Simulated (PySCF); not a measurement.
C₄H₁₀Zn, SMILES `CC[Zn]CC`.

Computed with PySCF, M06-2X/def2-SVP, geometry: GFN2-xTB. No frequency check shows the geometry to be a minimum. GFN2-xTB bond lengths at metals and heavier atoms can be off by up to 0.1 Å and shapes distorted, which carries into these values. Without diffuse functions Rydberg states are missing, so the states' numbers hold for this basis only.

Cartesian coordinates (Å):

```
C1      -3.0070    0.1279   -0.3488
C2      -1.8425   -0.7053    0.1879
Zn3      0.0159    0.2217    0.1451
C4       2.0375    0.6114   -0.0933
C5       2.7666   -0.7288   -0.2020
H6      -3.1719    1.0149    0.2601
H7      -2.8281    0.4477   -1.3741
H8      -3.9297   -0.4575   -0.3403
H9      -2.0881   -1.0281    1.2013
H10     -1.7654   -1.6165   -0.4112
H11      2.4646    1.1764    0.7353
H12      2.2338    1.1910   -0.9962
H13      2.3975   -1.3155   -1.0435
H14      2.6449   -1.3208    0.7050
H15      3.8373   -0.5731   -0.3535
```

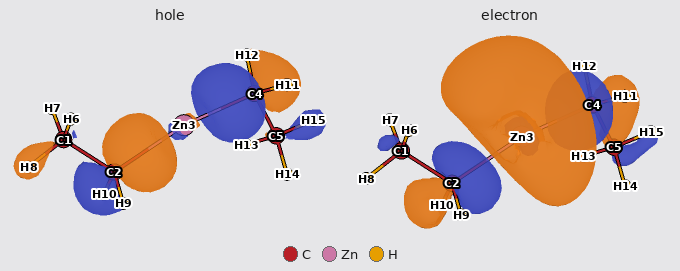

Leading natural transition orbital pair of T₁ (TDA triplet states); the surfaces enclose about 70 % of each orbital's density.

Characterise the state.

4.19 eV (296 nm), spin-forbidden from the singlet ground state, ligand-to-metal charge transfer; the leading pair carries 99 %; hole on C2 and C4 (28 % each) and Zn3 (19 %), electron on Zn3 (55 %) and C2 and C4 (13 % each); their centroids lie 0.6 Å apart. In canonical orbitals it is mainly HOMO → LUMO (95 %). The HOMO–LUMO gap is 7.68 eV.

Timing: the PySCF run behind this (15 atoms in its input) needed 7.7 min (wall time) on one thread of Intel Xeon Platinum 8259CL (Skylake/Cascade Lake). The host was shared with other jobs.
